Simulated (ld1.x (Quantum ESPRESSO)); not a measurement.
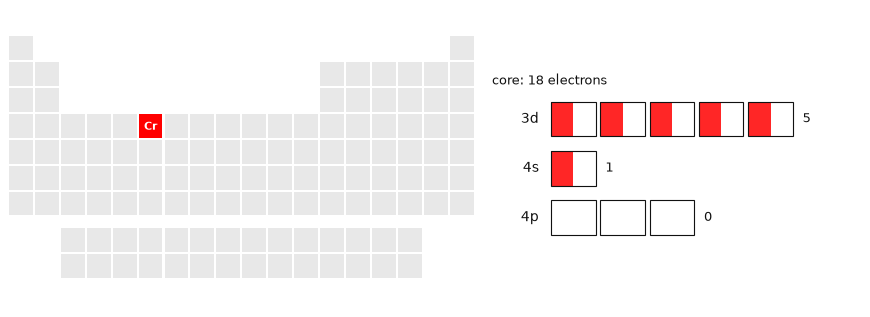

Left, the place of chromium in the periodic table; right, the valence shells of the reference configuration: a box for each of the 2l + 1 orbitals, shaded by the share of the shell that is filled, with the electron count at the right.

**Pseudopotential generation: Cr (part 1 of 2)**

System: chromium (Cr, Z = 24), core [Ar], reference valence 3d5 4s1 4p0, valence charge 6.
Method: TM potential, LDA (PZ), scalar-relativistic, made with ld1.x (Quantum ESPRESSO) 7.5.

The input:
```
 &input
   title='Cr', zed=24., rel=1, dft='PZ', iswitch=3,
   config='[Ar] 3d5 4s1 4p0',
   nld=3, rlderiv=3.10, eminld=-2.0, emaxld=5.0, deld=0.02
 /
 &inputp
   pseudotype=2, tm=.true., lloc=2,
   nlcc=.true.,
   file_pseudopw='Cr.UPF', file_wfcaegen='ae.wfc', file_wfcncgen='nc.wfc', file_beta='beta', file_chi='chi'
 /
3
4S  1  0   1.00   0.00  2.85  2.85  0.0
4P  2  1   0.00   0.00  2.65  2.65  0.0
3D  3  2   5.00   0.00  1.55  1.55  0.0
 &test
   configts(1)='3d5 4s1 4p0'
 /
```

Input of the test run:
```
 &input
   title='Cr', zed=24., rel=1, dft='PZ', iswitch=2,
   config='[Ar] 3d5 4s1 4p0'
 /
 &test
   file_pseudo='Cr.UPF', nconf=10,
   configts(1)='3d5 4s1 4p0',
   configts(2)='3d5 4s0 4p0',
   configts(3)='3d4 4s0 4p0',
   configts(4)='3d3 4s0 4p0',
   configts(5)='3d5 4s0 4p1',
   configts(6)='3d5.5 4s0.5 4p0',
   configts(7)='3d4 4s1 4p0',
   configts(8)='3d4 4s2 4p0',
   configts(9)='3d5 4s1 4p0', lsdts(9)=1,
   configts(10)='3d5 4s0 4p0', lsdts(10)=1
 /
```

Launched with:
```bash
ld1.x < Cr.in > Cr.out
```

The program's output:
```
     Program LD1 v.7.5
     --------------------------- All-electron run ----------------------------

     Cr
     scalar relativistic calculation

     atomic number is 24.00
     dft =PZ   lsd =0 sic =0 latt =0  beta=0.20 tr2=1.0E-14
     Exchange-correlation= PZ
                           (   1   1   0   0   0   0   0)
     mesh =1183 r(mesh) =  99.18097 a.u. xmin = -7.00 dx = 0.01250
     1 Ry =  13.60569312 eV, c = 137.03599908

     n l     nl                  e(Ry)          e(Ha)          e(eV)
     1 0     1S 1( 2.00)      -431.1969      -215.5985     -5866.7332
     2 0     2S 1( 2.00)       -48.9119       -24.4560      -665.4807
     2 1     2P 1( 6.00)       -41.1822       -20.5911      -560.3124
     3 0     3S 1( 2.00)        -5.4065        -2.7033       -73.5597
     3 1     3P 1( 6.00)        -3.3330        -1.6665       -45.3484
     3 2     3D 1( 5.00)        -0.2301        -0.1151        -3.1307
     4 0     4S 1( 1.00)        -0.3086        -0.1543        -4.1985
     4 1     4P 1( 0.00)        -0.0795        -0.0398        -1.0823

     final scf error:  9.3E-15 reached in  26 iterations

     Etot =   -2096.955018 Ry,   -1048.477509 Ha,  -28530.526465 eV

     Ekin =    2117.105791 Ry,    1058.552896 Ha,   28804.691704 eV
     Encl =   -5008.495059 Ry,   -2504.247529 Ha,  -68144.046779 eV
     Eh   =     887.467099 Ry,     443.733550 Ha,   12074.605009 eV
     Exc  =     -93.032849 Ry,     -46.516425 Ha,   -1265.776399 eV

     normalization and overlap integrals

     s(1S/1S) =  1.000000  <r> =   0.0637  <r2> =    0.0055  r(max) =   0.0417
     s(2S/2S) =  1.000000  <r> =   0.2939  <r2> =    0.1021  r(max) =   0.2428
     s(2P/2P) =  1.000000  <r> =   0.2602  <r2> =    0.0834  r(max) =   0.1988
     s(3S/3S) =  1.000000  <r> =   0.9036  <r2> =    0.9446  r(max) =   0.7764
     s(3P/3P) =  1.000000  <r> =   0.9672  <r2> =    1.1077  r(max) =   0.7961
     s(3D/3D) =  1.000000  <r> =   1.5117  <r2> =    3.2908  r(max) =   0.8369
     s(4S/4S) =  1.000000  <r> =   3.3938  <r2> =   13.4272  r(max) =   2.7441
     s(4P/4P) =  1.000000  <r> =   5.0376  <r2> =   30.4238  r(max) =   3.8457

     ------------------------ End of All-electron run ------------------------

     --------------------- Generating NC pseudopotential ---------------------

      Generating local pot.: lloc=2, matching radius rcloc =   1.5500

      Computing core charge for nlcc:

       r > 1.20 : true rho core
       r < 1.20 : rho core = a sin(br)/r    a=   7.92  b=   2.13

      Integrated core pseudo-charge :   6.49

      Wfc   4S  rcut= 2.849  Using Troullier-Martins method

      Wfc   4P  rcut= 2.643  Using Troullier-Martins method

     ------------------- End of pseudopotential generation -------------------

     --------------------------- All-electron run ----------------------------

     Cr
     scalar relativistic calculation

     atomic number is 24.00
     dft =PZ   lsd =0 sic =0 latt =0  beta=0.20 tr2=1.0E-14
     Exchange-correlation= PZ
                           (   1   1   0   0   0   0   0)
     mesh =1183 r(mesh) =  99.18097 a.u. xmin = -7.00 dx = 0.01250
     1 Ry =  13.60569312 eV, c = 137.03599908

     n l     nl                  e(Ry)          e(Ha)          e(eV)
     1 0     1S 1( 2.00)      -431.1969      -215.5985     -5866.7332
     2 0     2S 1( 2.00)       -48.9119       -24.4560      -665.4807
     2 1     2P 1( 6.00)       -41.1822       -20.5911      -560.3124
     3 0     3S 1( 2.00)        -5.4065        -2.7033       -73.5597
     3 1     3P 1( 6.00)        -3.3330        -1.6665       -45.3484
     3 2     3D 1( 5.00)        -0.2301        -0.1151        -3.1307
     4 0     4S 1( 1.00)        -0.3086        -0.1543        -4.1985
     4 1     4P 1( 0.00)        -0.0795        -0.0398        -1.0823

     final scf error:  9.3E-15 reached in  26 iterations

     Etot =   -2096.955018 Ry,   -1048.477509 Ha,  -28530.526465 eV

     Ekin =    2117.105791 Ry,    1058.552896 Ha,   28804.691704 eV
     Encl =   -5008.495059 Ry,   -2504.247529 Ha,  -68144.046779 eV
     Eh   =     887.467099 Ry,     443.733550 Ha,   12074.605009 eV
     Exc  =     -93.032849 Ry,     -46.516425 Ha,   -1265.776399 eV

     normalization and overlap integrals

     s(1S/1S) =  1.000000  <r> =   0.0637  <r2> =    0.0055  r(max) =   0.0417
     s(2S/2S) =  1.000000  <r> =   0.2939  <r2> =    0.1021  r(max) =   0.2428
     s(2P/2P) =  1.000000  <r> =   0.2602  <r2> =    0.0834  r(max) =   0.1988
     s(3S/3S) =  1.000000  <r> =   0.9036  <r2> =    0.9446  r(max) =   0.7764
     s(3P/3P) =  1.000000  <r> =   0.9672  <r2> =    1.1077  r(max) =   0.7961
     s(3D/3D) =  1.000000  <r> =   1.5117  <r2> =    3.2908  r(max) =   0.8369
     s(4S/4S) =  1.000000  <r> =   3.3938  <r2> =   13.4272  r(max) =   2.7441
     s(4P/4P) =  1.000000  <r> =   5.0376  <r2> =   30.4238  r(max) =   3.8457

     ------------------------ End of All-electron run ------------------------

     Computing logarithmic derivative in   3.09014
     Computing logarithmic derivative in   3.09014
     Computing the partial wave expansion
     R is outside the sphere for l=    0 j= 0.00
     R is outside the sphere for l=    1 j= 0.00
       no projector for channel:   2

     ---------------------- Testing the pseudopotential ----------------------

     Cr
     scalar relativistic calculation

     atomic number is 24.00   valence charge is  6.00
     dft =PZ   lsd =0 sic =0 latt =0  beta=0.20 tr2=1.0E-14
     mesh =1183 r(mesh) =  99.18097 xmin = -7.00 dx = 0.01250

     n l     nl             e AE (Ry)        e PS (Ry)    De AE-PS (Ry)
     3 2     3D   1( 5.00)       -0.23010       -0.23011        0.00000
     1 0     4S   1( 1.00)       -0.30859       -0.30859        0.00000
     2 1     4P   1( 0.00)       -0.07955       -0.07954       -0.00000

     eps = 2.8E-15  iter = 12

     Etot =   -2096.955018 Ry,   -1048.477509 Ha,  -28530.526465 eV
     Etotps =   -28.296945 Ry,     -14.148473 Ha,    -384.999552 eV

     Ekin =      38.814681 Ry,      19.407341 Ha,     528.100641 eV
     Encl =     -71.150400 Ry,     -35.575200 Ha,    -968.050515 eV
     Ehrt =      19.257497 Ry,       9.628749 Ha,     262.011599 eV
     Ecxc =     -15.567227 Ry,      -7.783613 Ha,    -211.802912 eV
     (Ecc =      -8.244133 Ry,      -4.122067 Ha,    -112.167150 eV)
     Epseu=       0.348504 Ry,       0.174252 Ha,       4.741635 eV

     ---------------------- End of pseudopotential test ----------------------
```

Output of the test run (extracts):
```
     ---------------------- Testing the pseudopotential ----------------------

     Cr
     scalar relativistic calculation

     atomic number is 24.00   valence charge is  6.00
     dft =PZ   lsd =0 sic =0 latt =0  beta=0.20 tr2=1.0E-14
     mesh =1183 r(mesh) =  99.18097 xmin = -7.00 dx = 0.01250

     n l     nl             e AE (Ry)        e PS (Ry)    De AE-PS (Ry)
     3 2     3D   1( 5.00)       -0.23010       -0.23011        0.00000
     1 0     4S   1( 1.00)       -0.30859       -0.30859        0.00000
     2 1     4P   1( 0.00)       -0.07955       -0.07954       -0.00000

     eps = 2.8E-15  iter = 12

     Etot =   -2096.955018 Ry,   -1048.477509 Ha,  -28530.526465 eV
     Etotps =   -28.296945 Ry,     -14.148473 Ha,    -384.999552 eV

     Ekin =      38.814681 Ry,      19.407341 Ha,     528.100641 eV
     Encl =     -71.150400 Ry,     -35.575200 Ha,    -968.050515 eV
     Ehrt =      19.257497 Ry,       9.628749 Ha,     262.011599 eV
     Ecxc =     -15.567227 Ry,      -7.783613 Ha,    -211.802912 eV
     (Ecc =      -8.244133 Ry,      -4.122067 Ha,    -112.167150 eV)
     Epseu=       0.348504 Ry,       0.174252 Ha,       4.741635 eV

     ---------------------- End of pseudopotential test ----------------------

     ---------------------- Testing the pseudopotential ----------------------

     Cr
     scalar relativistic calculation

     atomic number is 24.00   valence charge is  6.00
     dft =PZ   lsd =0 sic =0 latt =0  beta=0.20 tr2=1.0E-14
     mesh =1183 r(mesh) =  99.18097 xmin = -7.00 dx = 0.01250

     n l     nl             e AE (Ry)        e PS (Ry)    De AE-PS (Ry)
     3 2     3D   1( 5.00)       -0.74693       -0.74412       -0.00281
     1 0     4S   1( 0.00)       -0.74880       -0.75175        0.00296
     2 1     4P   1( 0.00)       -0.44851       -0.45117        0.00266

     eps = 1.6E-15  iter = 12

     Etot =   -2096.430209 Ry,   -1048.215105 Ha,  -28523.386080 eV
     Etotps =   -27.770898 Ry,     -13.885449 Ha,    -377.842322 eV
     dEtot_ae =       0.524809 Ry
     dEtot_ps =       0.526047 Ry,   Delta E=      -0.001238 Ry

     Ekin =      39.907557 Ry,      19.953778 Ha,     542.969973 eV
     Encl =     -68.728590 Ry,     -34.364295 Ha,    -935.100098 eV
     Ehrt =      16.378059 Ry,       8.189030 Ha,     222.834846 eV
     Ecxc =     -15.327925 Ry,      -7.663962 Ha,    -208.547043 eV
     (Ecc =      -8.244133 Ry,      -4.122067 Ha,    -112.167150 eV)

     ---------------------- End of pseudopotential test ----------------------

     ---------------------- Testing the pseudopotential ----------------------

     Cr
     scalar relativistic calculation

     atomic number is 24.00   valence charge is  6.00
     dft =PZ   lsd =0 sic =0 latt =0  beta=0.20 tr2=1.0E-14
     mesh =1183 r(mesh) =  99.18097 xmin = -7.00 dx = 0.01250

     n l     nl             e AE (Ry)        e PS (Ry)    De AE-PS (Ry)
     3 2     3D   1( 4.00)       -1.70088       -1.72275        0.02187  !
     1 0     4S   1( 0.00)       -1.37919       -1.38633        0.00714  !
     2 1     4P   1( 0.00)       -0.98866       -0.98866        0.00000

     eps = 6.5E-17  iter = 12

     Etot =   -2095.229013 Ry,   -1047.614506 Ha,  -28507.042973 eV
     Etotps =   -26.563739 Ry,     -13.281869 Ha,    -361.418076 eV
     dEtot_ae =       1.726005 Ry
     dEtot_ps =       1.733207 Ry,   Delta E=      -0.007202 Ry

     Ekin =      36.955175 Ry,      18.477588 Ha,     502.800773 eV
     Encl =     -60.944459 Ry,     -30.472230 Ha,    -829.191613 eV
     Ehrt =      11.859048 Ry,       5.929524 Ha,     161.350561 eV
     Ecxc =     -14.433502 Ry,      -7.216751 Ha,    -196.377797 eV
     (Ecc =      -8.244133 Ry,      -4.122067 Ha,    -112.167150 eV)

     ---------------------- End of pseudopotential test ----------------------

     ---------------------- Testing the pseudopotential ----------------------

     Cr
     scalar relativistic calculation

     atomic number is 24.00   valence charge is  6.00
     dft =PZ   lsd =0 sic =0 latt =0  beta=0.20 tr2=1.0E-14
     mesh =1183 r(mesh) =  99.18097 xmin = -7.00 dx = 0.01250

     n l     nl             e AE (Ry)        e PS (Ry)    De AE-PS (Ry)
     3 2     3D   1( 3.00)       -2.89523       -2.98561        0.09039  !
     1 0     4S   1( 0.00)       -2.12846       -2.12846        0.00000
     2 1     4P   1( 0.00)       -1.65555       -1.65555        0.00000

     eps = 2.2E-15  iter = 10

     Etot =   -2092.948657 Ry,   -1046.474329 Ha,  -28476.017156 eV
     Etotps =   -24.230574 Ry,     -12.115287 Ha,    -329.673752 eV
     dEtot_ae =       4.006360 Ry
     dEtot_ps =       4.066371 Ry,   Delta E=      -0.060011 Ry

     Ekin =      31.298993 Ry,      15.649496 Ha,     425.844488 eV
     Encl =     -49.668619 Ry,     -24.834310 Ha,    -675.775988 eV
     Ehrt =       7.310776 Ry,       3.655388 Ha,      99.468181 eV
     Ecxc =     -13.171724 Ry,      -6.585862 Ha,    -179.210434 eV
     (Ecc =      -8.244133 Ry,      -4.122067 Ha,    -112.167150 eV)

     ---------------------- End of pseudopotential test ----------------------

     ---------------------- Testing the pseudopotential ----------------------

     Cr
     scalar relativistic calculation

     atomic number is 24.00   valence charge is  6.00
     dft =PZ   lsd =0 sic =0 latt =0  beta=0.20 tr2=1.0E-14
     mesh =1183 r(mesh) =  99.18097 xmin = -7.00 dx = 0.01250

     n l     nl             e AE (Ry)        e PS (Ry)    De AE-PS (Ry)
     3 2     3D   1( 5.00)       -0.32981       -0.32905       -0.00076
     1 0     4S   1( 0.00)       -0.37890       -0.37944        0.00054
     2 1     4P   1( 1.00)       -0.13573       -0.13588        0.00015

     eps = 1.1E-15  iter = 14

     Etot =   -2096.719564 Ry,   -1048.359782 Ha,  -28527.322957 eV
     Etotps =   -28.061260 Ry,     -14.030630 Ha,    -381.792886 eV
     dEtot_ae =       0.235453 Ry
     dEtot_ps =       0.235686 Ry,   Delta E=      -0.000232 Ry

     Ekin =      39.527554 Ry,      19.763777 Ha,     537.799767 eV
     Encl =     -70.861938 Ry,     -35.430969 Ha,    -964.125784 eV
     Ehrt =      18.673872 Ry,       9.336936 Ha,     254.070976 eV
     Ecxc =     -15.499631 Ry,      -7.749816 Ha,    -210.883229 eV
     (Ecc =      -8.244133 Ry,      -4.122067 Ha,    -112.167150 eV)
     Epseu=       0.098884 Ry,       0.049442 Ha,       1.345384 eV

     ---------------------- End of pseudopotential test ----------------------

     ---------------------- Testing the pseudopotential ----------------------

     Cr
     scalar relativistic calculation

     atomic number is 24.00   valence charge is  6.00
     dft =PZ   lsd =0 sic =0 latt =0  beta=0.20 tr2=1.0E-14
     mesh =1183 r(mesh) =  99.18097 xmin = -7.00 dx = 0.01250

     n l     nl             e AE (Ry)        e PS (Ry)    De AE-PS (Ry)
     3 2     3D   1( 5.50)       -0.15752       -0.15652       -0.00100
     1 0     4S   1( 0.50)       -0.28707       -0.28967        0.00260
     2 1     4P   1( 0.00)       -0.07073       -0.07243        0.00170

     eps = 3.3E-15  iter = 17

     Etot =   -2096.902287 Ry,   -1048.451143 Ha,  -28529.809022 eV
     Etotps =   -28.243153 Ry,     -14.121577 Ha,    -384.267673 eV
     dEtot_ae =       0.052731 Ry
     dEtot_ps =       0.053792 Ry,   Delta E=      -0.001061 Ry

     Ekin =      39.847255 Ry,      19.923627 Ha,     542.149523 eV
     Encl =     -72.216262 Ry,     -36.108131 Ha,    -982.552293 eV
     Ehrt =      19.666189 Ry,       9.833095 Ha,     267.572134 eV
     Ecxc =     -15.699615 Ry,      -7.849808 Ha,    -213.604145 eV
     (Ecc =      -8.244133 Ry,      -4.122067 Ha,    -112.167150 eV)
     Epseu=       0.159280 Ry,       0.079640 Ha,       2.167108 eV

     ---------------------- End of pseudopotential test ----------------------

     ---------------------- Testing the pseudopotential ----------------------

     Cr
     scalar relativistic calculation

     atomic number is 24.00   valence charge is  6.00
     dft =PZ   lsd =0 sic =0 latt =0  beta=0.20 tr2=1.0E-14
     mesh =1183 r(mesh) =  99.18097 xmin = -7.00 dx = 0.01250

     n l     nl             e AE (Ry)        e PS (Ry)    De AE-PS (Ry)
     3 2     3D   1( 4.00)       -1.03630       -1.05190        0.01560  !
     1 0     4S   1( 1.00)       -0.85878       -0.85711       -0.00167
     2 1     4P   1( 0.00)       -0.53074       -0.53074        0.00000

     eps = 1.2E-15  iter = 12

     Etot =   -2096.348518 Ry,   -1048.174259 Ha,  -28522.274608 eV
     Etotps =   -27.684877 Ry,     -13.842439 Ha,    -376.671942 eV
     dEtot_ae =       0.606500 Ry
     dEtot_ps =       0.612068 Ry,   Delta E=      -0.005568 Ry

     Ekin =      36.166536 Ry,      18.083268 Ha,     492.070786 eV
     Encl =     -64.552392 Ry,     -32.276196 Ha,    -878.280029 eV
     Ehrt =      14.907427 Ry,       7.453713 Ha,     202.825876 eV
     Ecxc =     -14.809242 Ry,      -7.404621 Ha,    -201.490000 eV
     (Ecc =      -8.244133 Ry,      -4.122067 Ha,    -112.167150 eV)
     Epseu=       0.602794 Ry,       0.301397 Ha,       8.201425 eV

     ---------------------- End of pseudopotential test ----------------------

     ---------------------- Testing the pseudopotential ----------------------

     Cr
     scalar relativistic calculation

     atomic number is 24.00   valence charge is  6.00
     dft =PZ   lsd =0 sic =0 latt =0  beta=0.20 tr2=1.0E-14
     mesh =1183 r(mesh) =  99.18097 xmin = -7.00 dx = 0.01250

     n l     nl             e AE (Ry)        e PS (Ry)    De AE-PS (Ry)
     3 2     3D   1( 4.00)       -0.45724       -0.47397        0.01672  !
     1 0     4S   1( 2.00)       -0.37333       -0.37038       -0.00295
     2 1     4P   1( 0.00)       -0.11076       -0.10789       -0.00287

     eps = 3.4E-15  iter = 16

     Etot =   -2096.959256 Ry,   -1048.479628 Ha,  -28530.584135 eV
     Etotps =   -28.293046 Ry,     -14.146523 Ha,    -384.946497 eV
     dEtot_ae =      -0.004239 Ry
     dEtot_ps =       0.003900 Ry,   Delta E=      -0.008138 Ry

     Ekin =      35.606329 Ry,      17.803164 Ha,     484.448781 eV
     Encl =     -67.691417 Ry,     -33.845709 Ha,    -920.988647 eV
     Ehrt =      18.051450 Ry,       9.025725 Ha,     245.602494 eV
     Ecxc =     -15.163370 Ry,      -7.581685 Ha,    -206.308155 eV
     (Ecc =      -8.244133 Ry,      -4.122067 Ha,    -112.167150 eV)
     Epseu=       0.903962 Ry,       0.451981 Ha,      12.299030 eV

     ---------------------- End of pseudopotential test ----------------------

     ---------------------- Testing the pseudopotential ----------------------

     Cr
     scalar relativistic calculation

     atomic number is 24.00   valence charge is  6.00
     dft =PZ   lsd =1 sic =0 latt =0  beta=0.20 tr2=1.0E-14
     mesh =1183 r(mesh) =  99.18097 xmin = -7.00 dx = 0.01250

     n l     nl             e AE (Ry)        e PS (Ry)    De AE-PS (Ry)
     3 2     3D   1( 5.00)       -0.28428       -0.28594        0.00166
     1 0     4S   1( 1.00)       -0.34128       -0.33927       -0.00201
     2 1     4P   1( 0.00)       -0.09581       -0.09495       -0.00086
     3 2     3D   2( 0.00)       -0.01737       -0.00521       -0.01216  !
     1 0     4S   2( 0.00)       -0.17615       -0.17418       -0.00197
     2 1     4P   2( 0.00)       -0.01194       -0.01168       -0.00026

     eps = 8.6E-15  iter = 13

     Etot =   -2097.316373 Ry,   -1048.658186 Ha,  -28535.442951 eV
     Etotps =   -28.714857 Ry,     -14.357429 Ha,    -390.685538 eV
     dEtot_ae =      -0.361355 Ry
     dEtot_ps =      -0.417912 Ry,   Delta E=       0.056557 Ry

     Ekin =      39.684220 Ry,      19.842110 Ha,     539.931326 eV
     Encl =     -72.340546 Ry,     -36.170273 Ha,    -984.243276 eV
     Ehrt =      19.686232 Ry,       9.843116 Ha,     267.844836 eV
     Ecxc =     -16.120828 Ry,      -8.060414 Ha,    -219.335043 eV
     (Ecc =      -8.244133 Ry,      -4.122067 Ha,    -112.167150 eV)
     Epseu=       0.376065 Ry,       0.188032 Ha,       5.116620 eV

     ---------------------- End of pseudopotential test ----------------------

     ---------------------- Testing the pseudopotential ----------------------

     Cr
     scalar relativistic calculation

     atomic number is 24.00   valence charge is  6.00
     dft =PZ   lsd =1 sic =0 latt =0  beta=0.20 tr2=1.0E-14
     mesh =1183 r(mesh) =  99.18097 xmin = -7.00 dx = 0.01250

     n l     nl             e AE (Ry)        e PS (Ry)    De AE-PS (Ry)
     3 2     3D   1( 5.00)       -0.81508       -0.81363       -0.00145
     1 0     4S   1( 0.00)       -0.78081       -0.78159        0.00078
     2 1     4P   1( 0.00)       -0.46685       -0.46805        0.00120
     3 2     3D   2( 0.00)       -0.54911       -0.50311       -0.04600  !
     1 0     4S   2( 0.00)       -0.64422       -0.64279       -0.00143
     2 1     4P   2( 0.00)       -0.37645       -0.37693        0.00048

     eps = 8.7E-15  iter = 11

     Etot =   -2096.757680 Ry,   -1048.378840 Ha,  -28527.841550 eV
     Etotps =   -28.157057 Ry,     -14.078529 Ha,    -383.096280 eV
     dEtot_ae =       0.197338 Ry
     dEtot_ps =       0.139888 Ry,   Delta E=       0.057450 Ry

     Ekin =      40.863561 Ry,      20.431780 Ha,     555.977071 eV
     Encl =     -69.898888 Ry,     -34.949444 Ha,    -951.022824 eV
     Ehrt =      16.722997 Ry,       8.361498 Ha,     227.527959 eV
     Ecxc =     -15.844726 Ry,      -7.922363 Ha,    -215.578486 eV
     (Ecc =      -8.244133 Ry,      -4.122067 Ha,    -112.167150 eV)

     ---------------------- End of pseudopotential test ----------------------
```

(Continued in part 2.) Outcome of the run: generated, with a ghost state.

The calculation behind this took 1.7 s on one thread (processor not recorded).
